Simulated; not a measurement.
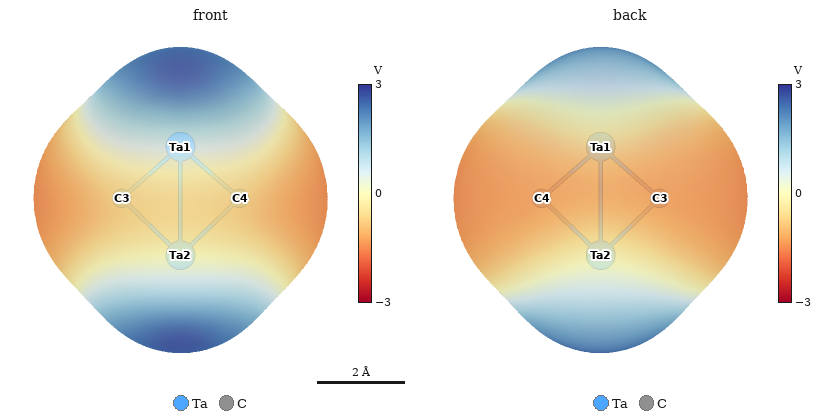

*C2Ta2. The molecular electrostatic potential painted on the density surface at 0.001 e/bohr³, seen from the front and from behind; red is negative and blue positive.*

Geometry: PBE-D4/def2-TZVP; core potentials replace the inner electrons of Ta.

Method: RKS PBE0-D4/def2-TZVP.

Q: Describe the electrostatic potential map.

A: The most negative region (about −1.4 V) lies over C3 and C4, the most positive (about +2.8 V) over Ta1 and Ta2.

The PBE0-D4/def2-TZVP single point behind this (4 atoms in its input) took 1.5 s of wall time on 4 threads of Arm Neoverse V2. The host was shared with other jobs. The program was a development build.
